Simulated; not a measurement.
BH$_{5}$SO: several calculations on one system

## 1. Relaxation

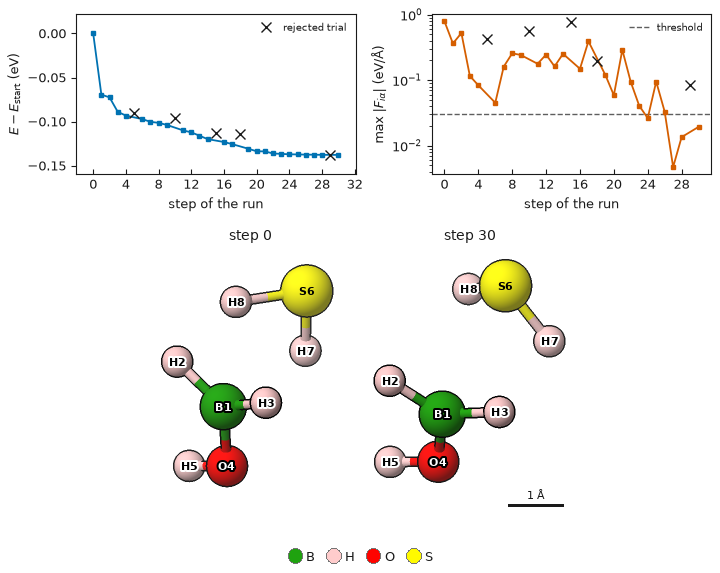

First and last geometry of a relaxation of BH₅SO, with the history of the run. A ball-and-stick model, seen from a free direction.

The run was meant to prepare an end point of a later path (reaction) calculation, from a guessed geometry; whether the relaxed structure still is that end point isn't judged here.

These are results of RKS r2SCAN-D4/6-31G* in the program, not measurements. Settings: no spin polarisation; force threshold 0.03 eV/Å; at most 50 steps.

Question: Read the history and describe the run.

Answer: It converged. Over 25 accepted moves (30 points after the start) the energy falls by 0.138 eV. Largest force component: 0.79 eV/Å at the start, 0.019 eV/Å at the end. The line search rejected the trial steps at points 5, 10, 15, 18, 29 of the run, counted from 0. The forces were under the threshold at step 24 (counted from 0), but the run went on from there. The largest move after the best rigid fit is that of H8, 1.43 Å. Largest moves by element: H 1.43 Å, S 0.43 Å, O 0.21 Å, B 0.18 Å. Some distances before and after: S6–H8 1.379 → 1.349 Å, B1–O4 1.358 → 1.363 Å, B1–H2 1.199 → 1.204 Å.

## 2. Relaxation

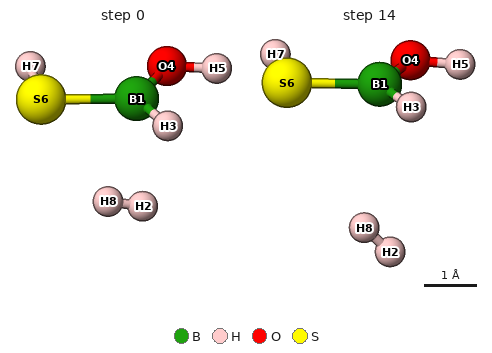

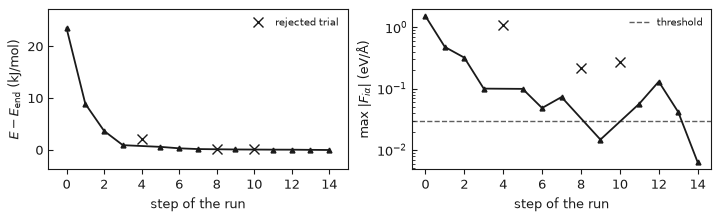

First and last geometry of a relaxation of BH₅SO, with the history of the run. The picture is a ball-and-stick view, seen face on.

The run was meant to prepare an end point of a later path (reaction) calculation, from a guessed geometry; whether the relaxed structure still is that end point isn't judged here.

Computed with RKS r2SCAN-D4/6-31G*.

Input
```yaml
crystal:
  periodic: [false, false, false]
  atoms:
    - { symbol: B, position_ang: [-0.225459, 0.538096, -0.299765] }
    - { symbol: H, position_ang: [-0.085722, -0.231374, 1.970027] }
    - { symbol: H, position_ang: [0.814715, -0.02323, -0.490479] }
    - { symbol: O, position_ang: [-1.440452, -0.049585, -0.439804] }
    - { symbol: H, position_ang: [-1.357375, -0.979895, -0.696162] }
    - { symbol: S, position_ang: [-0.139146, 2.338945, 0.166311] }
    - { symbol: H, position_ang: [-1.472867, 2.502589, 0.302323] }
    - { symbol: H, position_ang: [0.020705, 0.468754, 1.981849] }
basis:
  gaussian: { orbitals: "6-31G*" }
hamiltonian:
  xc: r2scan
  dispersion: d4
relax:
  f_tol: 0.03
  max_steps: 50
```

Command:
```bash
dft run input.yaml --threads 1 --pin off --max-ram 2048MiB --backend cpu --events-out ev --progress --plain --runs-dir out
```

What do the curves and the structures tell?

Answer. It converged. Over 11 accepted moves (14 points after the start) the energy falls by 23.5 kJ/mol. Largest force component: 1.5 eV/Å at the start, 0.0063 eV/Å at the end. The line search rejected the trial steps at points 4, 8, 10 of the run, counted from 0. The forces were under the threshold at step 9 (counted from 0), but the run went on from there. The atom that moves furthest after the best rigid fit is H2 (0.97 Å). By element the largest moves are H 0.97 Å, S 0.36 Å, B 0.32 Å, O 0.13 Å. Some distances before and after: B1–S6 1.862 → 1.810 Å, H2–H8 0.708 → 0.742 Å. Cost: 45 s on 1 thread of Arm Neoverse V1 (shared host), peak memory 0.13 GiB.

Limits of the set-up: the start holds two separate molecules, 2.3 Å apart at their closest, whose relative position is a soft coordinate.

## 3. Path

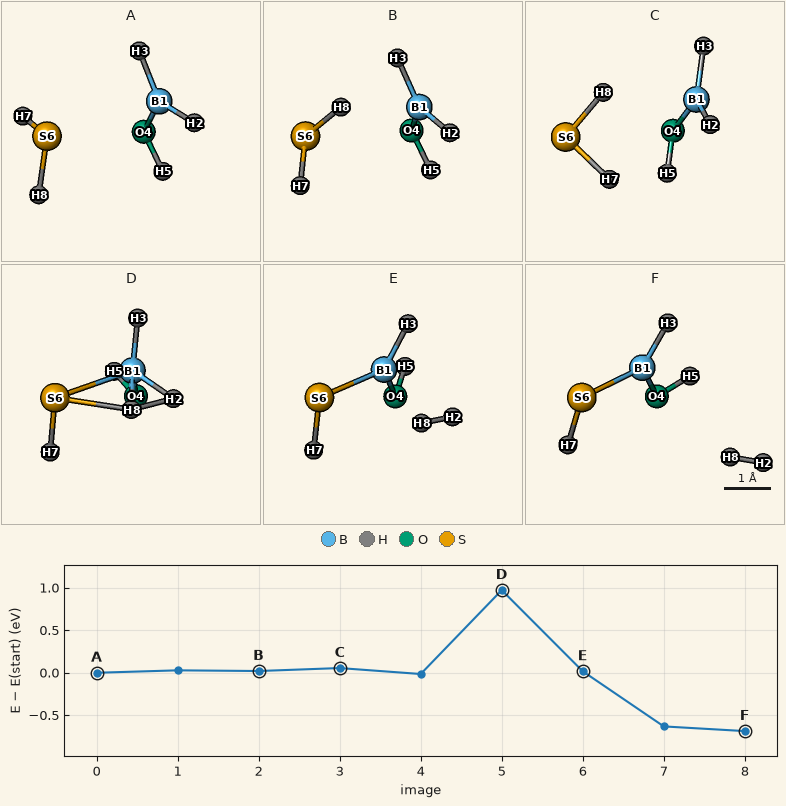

NEB run on BH5SO, made up at the start of BH$_{3}$O and H2S. Images are numbered from 0 (start) to 8 (end). Frames A to F are images 0, 2, 3, 5, 6, 8. Style: ball-and-stick. Shown at a tilt.

Level of theory: RKS r2SCAN-D4/6-31G*. Run with 7 movable images; climbing image; force threshold 0.05 eV/Å; iteration limit 60; starting path through a guess of the saddle point.

Describe the mechanism and the energy profile.

The path has more than one stage, and so few images may leave a stage unresolved. Breaking: B1–H2 (1.20 → 1.32 at the top → 3.68 Å), S6–H8 (1.35 → 1.70 at the top → 3.55 Å). Forming: B1–S6 (3.07 → 2.11 at the top → 1.81 Å), H2–H8 (3.81 → 1.02 at the top → 0.74 Å). The energy climbs by 0.97 eV to image 5 and then falls by 1.66 eV, so the end point sits at −0.69 eV. The profile has 3 maxima (images 1, 3, 5) with a dip at image 4 (−0.01 eV), so the process runs in steps. The band converged in 60 iterations. The largest component of the band force went from 7.5 to 0.044 eV/Å. The climbing image converged on the top of the path. Its vibrational analysis gives one imaginary mode (840i cm⁻¹), as a transition state must have.

Limits of the set-up: the start holds two separate molecules, 3.0 Å apart at their closest, whose relative position is a soft coordinate.

Cost: 17 min on 1 thread of Arm Neoverse V1, on a shared host, peak memory 0.11 GiB.
